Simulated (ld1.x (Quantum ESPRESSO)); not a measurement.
# A TM potential for Cd, from input to tests

Aim: build the potential from the settings below, then test how well it stands in for the atom: other configurations, scattering, ghost states and the plane-wave cutoff that it needs.

Program: ld1.x (Quantum ESPRESSO) 7.5. Reference atom: PBE, scalar-relativistic, spherical and spin-unpolarised. All values are calculated.

## (1) The design

Typed settings, in words:

| Property | Result |
| --- | --- |
| element | cadmium (Cd, Z = 48) |
| type | norm-conserving Troullier–Martins (Kleinman–Bylander form) |
| frozen core | [Kr] |
| valence charge | 12 |
| reference configuration | 4d10 5s2 5p0 |
| partial waves | 5s (bound): rc 2.15 bohr; 5p (bound, empty): rc 2.25 bohr; 4d (bound): rc 1.40 bohr |
| local potential | the d channel |
| core correction | not asked for |

An earlier all-electron run gives the scale for the radii.

All-electron outer shells of the reference configuration (PBE, scalar-relativistic, ld1.x):

```tsv
shell	level (eV)	outermost node (bohr)	outermost maximum (bohr)
4s	-105.92	0.43	0.79
4p	-66.97	0.43	0.84
4d	-11.73	0.42	0.98
5s	-5.66	1.07	2.35
5p	-1.18	1.20	3.33
```

## (2) The generation run

File Cd.in:

```
 &input
   title='Cd', zed=48., rel=1, dft='PBE', iswitch=3,
   config='[Kr] 4d10 5s2 5p0',
   nld=3, rlderiv=2.45, eminld=-3.0, emaxld=5.0, deld=0.02
 /
 &inputp
   pseudotype=2, tm=.true., lloc=2,
   nlcc=.false.,
   file_pseudopw='Cd.UPF', file_wfcaegen='ae.wfc', file_wfcncgen='nc.wfc', file_beta='beta', file_chi='chi'
 /
3
5S  1  0   2.00   0.00  2.15  2.15  0.0
5P  2  1   0.00   0.00  2.25  2.25  0.0
4D  3  2  10.00   0.00  1.40  1.40  0.0
 &test
   configts(1)='4d10 5s2 5p0'
 /
```

The run is started by

```
$ ld1.x < Cd.in > Cd.out
```

The output, Cd.out (without the banner and most projector matrices):

```text
     Program LD1 v.7.5
     --------------------------- All-electron run ----------------------------

     Cd
     scalar relativistic calculation

     atomic number is 48.00
     dft =PBE   lsd =0 sic =0 latt =0  beta=0.20 tr2=1.0E-14
     Exchange-correlation= PBE
                           (   1   4   3   4   0   0   0)
     mesh =1239 r(mesh) =  99.86297 a.u. xmin = -7.00 dx = 0.01250
     1 Ry =  13.60569312 eV, c = 137.03599908

     n l     nl                  e(Ry)          e(Ha)          e(eV)
     1 0     1S 1( 2.00)     -1949.6083      -974.8042    -26525.7728
     2 0     2S 1( 2.00)      -289.4416      -144.7208     -3938.0529
     2 1     2P 1( 6.00)      -259.7080      -129.8540     -3533.5072
     3 0     3S 1( 2.00)       -53.9458       -26.9729      -733.9697
     3 1     3P 1( 6.00)       -44.1926       -22.0963      -601.2706
     4 0     4S 1( 2.00)        -7.7848        -3.8924      -105.9175
     4 1     4P 1( 6.00)        -4.9220        -2.4610       -66.9671
     3 2     3D 1(10.00)       -28.9318       -14.4659      -393.6377
     4 2     4D 1(10.00)        -0.8624        -0.4312       -11.7329
     5 0     5S 1( 2.00)        -0.4159        -0.2080        -5.6592
     5 1     5P 1( 0.00)        -0.0870        -0.0435        -1.1835

     final scf error:  7.0E-15 reached in  26 iterations

     Etot =  -11189.313619 Ry,   -5594.656809 Ha, -152238.367353 eV

     Ekin =   11643.488319 Ry,    5821.744159 Ha,  158417.728944 eV
     Encl =  -27054.241347 Ry,  -13527.120673 Ha, -368091.705440 eV
     Eh   =    4530.042769 Ry,    2265.021385 Ha,   61634.371750 eV
     Exc  =    -308.603360 Ry,    -154.301680 Ha,   -4198.762607 eV

     normalization and overlap integrals

     s(1S/1S) =  1.000000  <r> =   0.0304  <r2> =    0.0012  r(max) =   0.0196
     s(2S/2S) =  1.000000  <r> =   0.1317  <r2> =    0.0204  r(max) =   0.1112
     s(2P/2P) =  1.000000  <r> =   0.1149  <r2> =    0.0161  r(max) =   0.0888
     s(3S/3S) =  1.000000  <r> =   0.3583  <r2> =    0.1468  r(max) =   0.3259
     s(3P/3P) =  1.000000  <r> =   0.3571  <r2> =    0.1480  r(max) =   0.3178
     s(4S/4S) =  1.000000  <r> =   0.8791  <r2> =    0.8757  r(max) =   0.7916
     s(4P/4P) =  1.000000  <r> =   0.9602  <r2> =    1.0567  r(max) =   0.8427
     s(3D/3D) =  1.000000  <r> =   0.3347  <r2> =    0.1333  r(max) =   0.2668
     s(4D/4D) =  1.000000  <r> =   1.2895  <r2> =    2.0329  r(max) =   0.9790
     s(5S/5S) =  1.000000  <r> =   2.8995  <r2> =    9.7602  r(max) =   2.3486
     s(5P/5P) =  1.000000  <r> =   4.5624  <r2> =   25.1869  r(max) =   3.3328

     ------------------------ End of All-electron run ------------------------

     --------------------- Generating NC pseudopotential ---------------------

      Generating local pot.: lloc=2, matching radius rcloc =   1.4000

      Wfc   5S  rcut= 2.125  Using Troullier-Martins method

      Wfc   5P  rcut= 2.234  Using Troullier-Martins method

     ------------------- End of pseudopotential generation -------------------

     [... the all-electron block is printed once more ...]


     Computing logarithmic derivative in   2.45363
     Computing logarithmic derivative in   2.45363
     Computing the partial wave expansion
     R is outside the sphere for l=    0 j= 0.00
     R is outside the sphere for l=    1 j= 0.00
       no projector for channel:   2

     ---------------------- Testing the pseudopotential ----------------------

     Cd
     scalar relativistic calculation

     atomic number is 48.00   valence charge is 12.00
     dft =PBE   lsd =0 sic =0 latt =0  beta=0.20 tr2=1.0E-14
     mesh =1239 r(mesh) =  99.86297 xmin = -7.00 dx = 0.01250

     n l     nl             e AE (Ry)        e PS (Ry)    De AE-PS (Ry)
     3 2     4D   1(10.00)       -0.86235       -0.86236        0.00001
     1 0     5S   1( 2.00)       -0.41595       -0.41595        0.00000
     2 1     5P   1( 0.00)       -0.08698       -0.08698       -0.00000

     eps = 7.4E-15  iter = 26

     Etot =  -11189.313619 Ry,   -5594.656809 Ha, -152238.367353 eV
     Etotps =   -92.552296 Ry,     -46.276148 Ha,   -1259.238142 eV

     Ekin =      77.868707 Ry,      38.934354 Ha,    1059.457738 eV
     Encl =    -245.322507 Ry,    -122.661253 Ha,   -3337.782745 eV
     Ehrt =      87.017273 Ry,      43.508636 Ha,    1183.930309 eV
     Ecxc =     -13.145241 Ry,      -6.572621 Ha,    -178.850119 eV
     Epseu=       1.029472 Ry,       0.514736 Ha,      14.006676 eV

     ---------------------- End of pseudopotential test ----------------------
```

Wall time 2.7 s (1 thread of Neoverse-V1, shared host). (Generation and the later configuration tests together.)

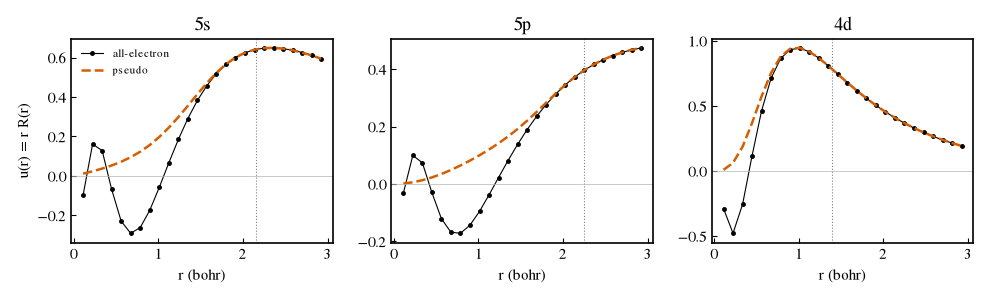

All-electron and pseudo partial waves (5s, 5p, 4d), with the matching radii dotted. The curves join 26 sampled radii, too few to resolve the innermost nodes.

## (3) Transferability test

File Cd.test.in:

```
 &input
   title='Cd', zed=48., rel=1, dft='PBE', iswitch=2,
   config='[Kr] 4d10 5s2 5p0'
 /
 &test
   file_pseudo='Cd.UPF', nconf=8,
   configts(1)='4d10 5s2 5p0',
   configts(2)='4d10 5s1 5p0',
   configts(3)='4d10 5s0 5p0',
   configts(4)='4d9 5s0 5p0',
   configts(5)='4d9 5s2 5p1',
   configts(6)='4d10 5s1.5 5p0',
   configts(7)='4d10 5s1 5p1',
   configts(8)='4d9 5s2 5p0'
 /
```

The run is started by

```
$ ld1.x < Cd.test.in > Cd.test.out
```

Cd.test.out, the pseudopotential blocks, each with the warnings that came before it:

```text
     ---------------------- Testing the pseudopotential ----------------------

     Cd
     scalar relativistic calculation

     atomic number is 48.00   valence charge is 12.00
     dft =PBE   lsd =0 sic =0 latt =0  beta=0.20 tr2=1.0E-14
     mesh =1239 r(mesh) =  99.86297 xmin = -7.00 dx = 0.01250

     n l     nl             e AE (Ry)        e PS (Ry)    De AE-PS (Ry)
     3 2     4D   1(10.00)       -0.86235       -0.86236        0.00001
     1 0     5S   1( 2.00)       -0.41595       -0.41595        0.00000
     2 1     5P   1( 0.00)       -0.08698       -0.08698       -0.00000

     eps = 6.6E-15  iter = 26

     Etot =  -11189.313619 Ry,   -5594.656809 Ha, -152238.367353 eV
     Etotps =   -92.552296 Ry,     -46.276148 Ha,   -1259.238142 eV

     Ekin =      77.868707 Ry,      38.934354 Ha,    1059.457738 eV
     Encl =    -245.322507 Ry,    -122.661253 Ha,   -3337.782745 eV
     Ehrt =      87.017273 Ry,      43.508636 Ha,    1183.930309 eV
     Ecxc =     -13.145241 Ry,      -6.572621 Ha,    -178.850119 eV
     Epseu=       1.029472 Ry,       0.514736 Ha,      14.006676 eV

     ---------------------- End of pseudopotential test ----------------------

     ---------------------- Testing the pseudopotential ----------------------

     Cd
     scalar relativistic calculation

     atomic number is 48.00   valence charge is 12.00
     dft =PBE   lsd =0 sic =0 latt =0  beta=0.20 tr2=1.0E-14
     mesh =1239 r(mesh) =  99.86297 xmin = -7.00 dx = 0.01250

     n l     nl             e AE (Ry)        e PS (Ry)    De AE-PS (Ry)
     3 2     4D   1(10.00)       -1.50745       -1.50379       -0.00366
     1 0     5S   1( 1.00)       -0.95974       -0.95888       -0.00085
     2 1     5P   1( 0.00)       -0.54202       -0.54149       -0.00053

     eps = 2.6E-15  iter = 28

     Etot =  -11188.632128 Ry,   -5594.316064 Ha, -152229.095197 eV
     Etotps =   -91.871002 Ry,     -45.935501 Ha,   -1249.968654 eV
     dEtot_ae =       0.681491 Ry
     dEtot_ps =       0.681295 Ry,   Delta E=       0.000196 Ry

     Ekin =      78.447407 Ry,      39.223704 Ha,    1067.331351 eV
     Encl =    -237.904844 Ry,    -118.952422 Ha,   -3236.860300 eV
     Ehrt =      79.662477 Ry,      39.831238 Ha,    1083.863209 eV
     Ecxc =     -12.726731 Ry,      -6.363365 Ha,    -173.155994 eV
     Epseu=       0.650689 Ry,       0.325345 Ha,       8.853080 eV

     ---------------------- End of pseudopotential test ----------------------

     ---------------------- Testing the pseudopotential ----------------------

     Cd
     scalar relativistic calculation

     atomic number is 48.00   valence charge is 12.00
     dft =PBE   lsd =0 sic =0 latt =0  beta=0.20 tr2=1.0E-14
     mesh =1239 r(mesh) =  99.86297 xmin = -7.00 dx = 0.01250

     n l     nl             e AE (Ry)        e PS (Ry)    De AE-PS (Ry)
     3 2     4D   1(10.00)       -2.23756       -2.22834       -0.00922  !
     1 0     5S   1( 0.00)       -1.56658       -1.56310       -0.00348
     2 1     5P   1( 0.00)       -1.07267       -1.07023       -0.00245

     eps = 8.4E-15  iter = 13

     Etot =  -11187.373385 Ry,   -5593.686692 Ha, -152211.969123 eV
     Etotps =   -90.614054 Ry,     -45.307027 Ha,   -1232.867016 eV
     dEtot_ae =       1.940234 Ry
     dEtot_ps =       1.938242 Ry,   Delta E=       0.001992 Ry

     Ekin =      79.209954 Ry,      39.604977 Ha,    1077.706320 eV
     Encl =    -229.530713 Ry,    -114.765356 Ha,   -3122.924439 eV
     Ehrt =      71.980585 Ry,      35.990293 Ha,     979.345755 eV
     Ecxc =     -12.273881 Ry,      -6.136940 Ha,    -166.994652 eV

     ---------------------- End of pseudopotential test ----------------------

     Warning: n=2, l=1 expected 0 nodes, found 1
     ---------------------- Testing the pseudopotential ----------------------

     Cd
     scalar relativistic calculation

     atomic number is 48.00   valence charge is 12.00
     dft =PBE   lsd =0 sic =0 latt =0  beta=0.20 tr2=1.0E-14
     mesh =1239 r(mesh) =  99.86297 xmin = -7.00 dx = 0.01250

     n l     nl             e AE (Ry)        e PS (Ry)    De AE-PS (Ry)
     3 2     4D   1( 9.00)       -3.36791       -3.36610       -0.00182
     1 0     5S   1( 0.00)       -2.37125       -2.36226       -0.00899  !
     2 1     5P   1( 0.00)       -1.77919       -2.23630        0.45712  !

     eps = 9.0E-15  iter =  9

     Etot =  -11184.579779 Ry,   -5592.289889 Ha, -152173.960183 eV
     Etotps =   -87.826250 Ry,     -43.913125 Ha,   -1194.937005 eV
     dEtot_ae =       4.733840 Ry
     dEtot_ps =       4.726046 Ry,   Delta E=       0.007793 Ry

     Ekin =      75.965290 Ry,      37.982645 Ha,    1033.560427 eV
     Encl =    -213.454873 Ry,    -106.727436 Ha,   -2904.201494 eV
     Ehrt =      60.846688 Ry,      30.423344 Ha,     827.861359 eV
     Ecxc =     -11.183355 Ry,      -5.591677 Ha,    -152.157296 eV

     ---------------------- End of pseudopotential test ----------------------

     ---------------------- Testing the pseudopotential ----------------------

     Cd
     scalar relativistic calculation

     atomic number is 48.00   valence charge is 12.00
     dft =PBE   lsd =0 sic =0 latt =0  beta=0.20 tr2=1.0E-14
     mesh =1239 r(mesh) =  99.86297 xmin = -7.00 dx = 0.01250

     n l     nl             e AE (Ry)        e PS (Ry)    De AE-PS (Ry)
     3 2     4D   1( 9.00)       -1.26867       -1.28140        0.01273  !
     1 0     5S   1( 2.00)       -0.58792       -0.58618       -0.00174
     2 1     5P   1( 1.00)       -0.18563       -0.18424       -0.00139

     eps = 5.8E-15  iter = 35

     Etot =  -11188.384156 Ry,   -5594.192078 Ha, -152225.721371 eV
     Etotps =   -91.616626 Ry,     -45.808313 Ha,   -1246.507695 eV
     dEtot_ae =       0.929463 Ry
     dEtot_ps =       0.935671 Ry,   Delta E=      -0.006208 Ry

     Ekin =      74.874632 Ry,      37.437316 Ha,    1018.721262 eV
     Encl =    -237.998043 Ry,    -118.999021 Ha,   -3238.128336 eV
     Ehrt =      82.465483 Ry,      41.232742 Ha,    1122.000058 eV
     Ecxc =     -12.548472 Ry,      -6.274236 Ha,    -170.730659 eV
     Epseu=       1.589774 Ry,       0.794887 Ha,      21.629980 eV

     ---------------------- End of pseudopotential test ----------------------

     ---------------------- Testing the pseudopotential ----------------------

     Cd
     scalar relativistic calculation

     atomic number is 48.00   valence charge is 12.00
     dft =PBE   lsd =0 sic =0 latt =0  beta=0.20 tr2=1.0E-14
     mesh =1239 r(mesh) =  99.86297 xmin = -7.00 dx = 0.01250

     n l     nl             e AE (Ry)        e PS (Ry)    De AE-PS (Ry)
     3 2     4D   1(10.00)       -1.17254       -1.17095       -0.00159
     1 0     5S   1( 1.50)       -0.67852       -0.67825       -0.00027
     2 1     5P   1( 0.00)       -0.30181       -0.30166       -0.00014

     eps = 1.7E-15  iter = 31

     Etot =  -11189.040914 Ry,   -5594.520457 Ha, -152234.657016 eV
     Etotps =   -92.279596 Ry,     -46.139798 Ha,   -1255.527864 eV
     dEtot_ae =       0.272705 Ry
     dEtot_ps =       0.272700 Ry,   Delta E=       0.000004 Ry

     Ekin =      78.132314 Ry,      39.066157 Ha,    1063.044284 eV
     Encl =    -241.750128 Ry,    -120.875064 Ha,   -3289.178057 eV
     Ehrt =      83.409018 Ry,      41.704509 Ha,    1134.837506 eV
     Ecxc =     -12.942622 Ry,      -6.471311 Ha,    -176.093346 eV
     Epseu=       0.871823 Ry,       0.435911 Ha,      11.861749 eV

     ---------------------- End of pseudopotential test ----------------------

     ---------------------- Testing the pseudopotential ----------------------

     Cd
     scalar relativistic calculation

     atomic number is 48.00   valence charge is 12.00
     dft =PBE   lsd =0 sic =0 latt =0  beta=0.20 tr2=1.0E-14
     mesh =1239 r(mesh) =  99.86297 xmin = -7.00 dx = 0.01250

     n l     nl             e AE (Ry)        e PS (Ry)    De AE-PS (Ry)
     3 2     4D   1(10.00)       -1.00419       -1.00291       -0.00128
     1 0     5S   1( 1.00)       -0.50918       -0.50892       -0.00026
     2 1     5P   1( 1.00)       -0.15257       -0.15253       -0.00004

     eps = 6.8E-15  iter = 31

     Etot =  -11188.970706 Ry,   -5594.485353 Ha, -152233.701793 eV
     Etotps =   -92.209435 Ry,     -46.104718 Ha,   -1254.573278 eV
     dEtot_ae =       0.342912 Ry
     dEtot_ps =       0.342861 Ry,   Delta E=       0.000051 Ry

     Ekin =      78.444760 Ry,      39.222380 Ha,    1067.295331 eV
     Encl =    -243.785566 Ry,    -121.892783 Ha,   -3316.871603 eV
     Ehrt =      85.390073 Ry,      42.695036 Ha,    1161.791125 eV
     Ecxc =     -13.001545 Ry,      -6.500773 Ha,    -176.895032 eV
     Epseu=       0.742843 Ry,       0.371422 Ha,      10.106900 eV

     ---------------------- End of pseudopotential test ----------------------

     ---------------------- Testing the pseudopotential ----------------------

     Cd
     scalar relativistic calculation

     atomic number is 48.00   valence charge is 12.00
     dft =PBE   lsd =0 sic =0 latt =0  beta=0.20 tr2=1.0E-14
     mesh =1239 r(mesh) =  99.86297 xmin = -7.00 dx = 0.01250

     n l     nl             e AE (Ry)        e PS (Ry)    De AE-PS (Ry)
     3 2     4D   1( 9.00)       -1.80616       -1.81380        0.00764  !
     1 0     5S   1( 2.00)       -1.07221       -1.06839       -0.00382
     2 1     5P   1( 0.00)       -0.61331       -0.64892        0.03561  !

     eps = 7.5E-15  iter = 25

     Etot =  -11187.992505 Ry,   -5593.996252 Ha, -152220.392685 eV
     Etotps =   -91.227440 Ry,     -45.613720 Ha,   -1241.212557 eV
     dEtot_ae =       1.321114 Ry
     dEtot_ps =       1.324856 Ry,   Delta E=      -0.003742 Ry

     Ekin =      74.757273 Ry,      37.378637 Ha,    1017.124518 eV
     Encl =    -231.707329 Ry,    -115.853664 Ha,   -3152.538807 eV
     Ehrt =      76.403398 Ry,      38.201699 Ha,    1039.521185 eV
     Ecxc =     -12.221011 Ry,      -6.110506 Ha,    -166.275331 eV
     Epseu=       1.540229 Ry,       0.770114 Ha,      20.955878 eV

     ---------------------- End of pseudopotential test ----------------------
```

Excitation and ionisation energies from 4d10 5s2 5p0, with the error of the potential. A star marks tests that logged a warning. The frozen-core shift comes from a second all-electron run, not shown, with the core orbitals held at their reference shape; it is that run's ΔE less the relaxed one.

| valence configuration | charge | ΔE all-electron (eV) | error AE − PS (meV) | frozen-core shift (meV) |
| --- | --- | --- | --- | --- |
| 4d10 5s1 5p0 | +1 | 9.272 | +2.7 | +2.5 |
| 4d10 5s0 5p0 | +2 | 26.398 | +27 | +9.2 |
| 4d9 5s0 5p0 * | +3 | 64.407 | +106 | +125 |
| 4d9 5s2 5p1 | 0 | 12.646 | -84 | +66 |
| 4d10 5s1.5 5p0 | +0.5 | 3.710 | +0.1 | +0.9 |
| 4d10 5s1 5p1 | 0 | 4.666 | +0.7 | +1.1 |
| 4d9 5s2 5p0 | +1 | 17.975 | -51 | +66 |

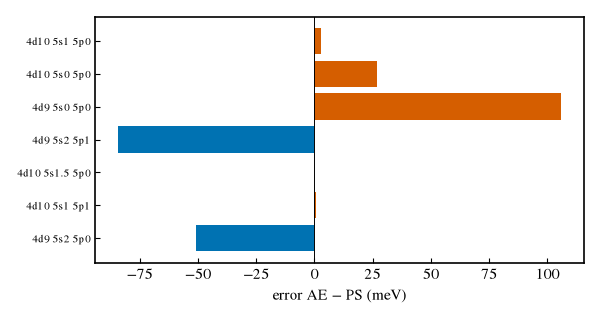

Error of the potential in each test configuration.

## (4) Scattering by logarithmic derivatives

Taken from the files of the generation run. The phase is arctan(r·u′/u) with u = r·R, unwrapped, with energies in Ry. A pole is an energy at which the radial function vanishes at the test radius. The pseudo phase is shifted by a multiple of π to meet the all-electron one at the reference energy. Levels narrower than the energy grid can be missing from the poles. The last column is the largest difference on the grid between −1 and +1 Ry.

```tsv
channel	radius (bohr)	reference (Ry)	poles AE	poles PS	window around the reference with phases within 0.05 rad (Ry)	largest difference near zero (rad)
s	2.45	-0.42	2.06	1.81	below 2.5	0.012
p	2.45	-0.09	3.44	3.13	below 4.1	0.013
d	2.45	-0.86	-0.63	-0.63	the whole range	0.000
```

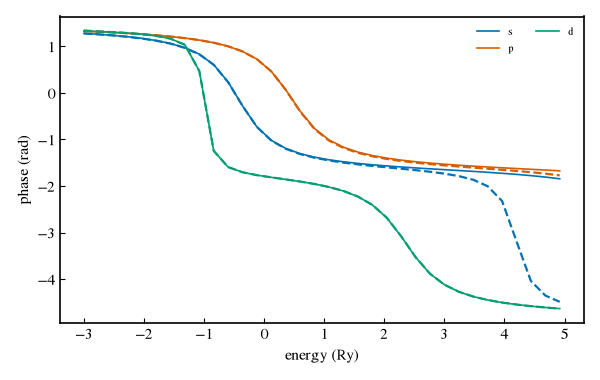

Phases by channel: all-electron solid, pseudo dashed.

## (5) Plane-wave convergence, by spherical Bessel functions

This step uses the generator's waves and projectors in a separate script. Basis: spherical Bessel functions vanishing at 20 bohr, q² up to the cutoff; potential fixed at the reference.

All-electron valence levels (Ry): 5s -0.4159, 5p -0.0870, 4d -0.8623. The lowest levels of each channel (Ry) by cutoff; the last column sums, over occupied levels, occupation times the distance from the level at 400 Ry. A positive value at high cutoff is not a bound level.

```csv
cutoff (Ry),s #1,s #2,p #1,p #2,d #1,f #1,Σ f·Δε (mRy)
8,-2.6106,-0.4111,-0.0863,0.0507,0.0566,0.1127,9198.9
12,-5.8543,-0.4118,-0.0872,0.0505,0.0387,0.1127,9019.4
21,-9.6504,-0.4154,-1.1631,-0.0868,-0.2613,0.1127,6011.5
30,-10.6858,-0.4158,-2.5175,-0.0869,-0.5333,0.1127,3290.6
40,-11.0630,-0.4159,-2.9903,-0.0869,-0.7479,0.1127,1145.1
55,-11.1400,-0.4159,-3.2250,-0.0869,-0.8427,0.1127,196.4
70,-11.1447,-0.4159,-3.2652,-0.0870,-0.8601,0.1127,23.0
80,-11.1447,-0.4159,-3.2679,-0.0870,-0.8618,0.1127,6.0
90,-11.1453,-0.4159,-3.2680,-0.0870,-0.8622,0.1127,1.5
120,-11.1466,-0.4159,-3.2683,-0.0870,-0.8623,0.1127,0.9
160,-11.1468,-0.4159,-3.2687,-0.0870,-0.8623,0.1127,0.1
400,-11.1468,-0.4159,-3.2687,-0.0870,-0.8624,0.1127,0.0
```

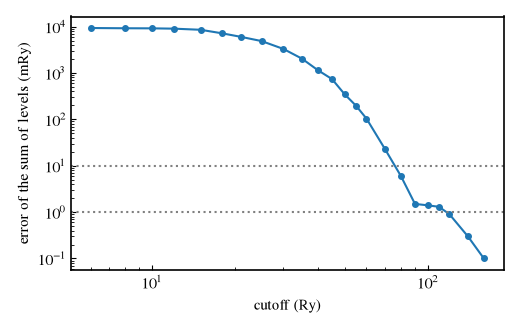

Occupation-weighted error of the valence levels against the cutoff; the dotted lines mark 10 and 1 mRy.

The sum stays within 10 mRy from 80 Ry and within 1 mRy from 120 Ry. The sum leaves out empty levels, which can need more. Ghost test: ghost states, bound below the all-electron valence or empty levels of the same l: s at -151.7 eV, p at -44.5 eV.

## (6) Summary of results

| quantity | value |
| --- | --- |
| cutoffs for 10 and 1 mRy, occupied levels | 80 Ry and 120 Ry |
| bound ghosts | s at -151.66 eV, p at -44.47 eV |
| largest test error (AE − PS) | +106 meV, for 4d9 5s0 5p0 (this test logged a warning) |
| largest phase difference near zero energy, channels read | 0.013 rad |

**Reading.** A bound ghost (s, p) makes it unfit for use: electrons can fall into a state that the atom doesn't have. By total energies transferability is fair for so large an energy: the largest error is 106 meV on 64.4 eV, for 4d9 5s0 5p0. That test lies far up in energy; among those under 40 eV, nearer to bonding, the largest error is 84 meV. By its cutoff, 80 Ry for the looser tolerance, it is hard. The slowest occupied level is 4d: taken alone it needs 80 Ry to come within 1 mRy, against 21 Ry for 5s. Near zero energy the phases of the channels with partial waves agree within 0.013 rad. All of this concerns the isolated atom, not yet a solid.
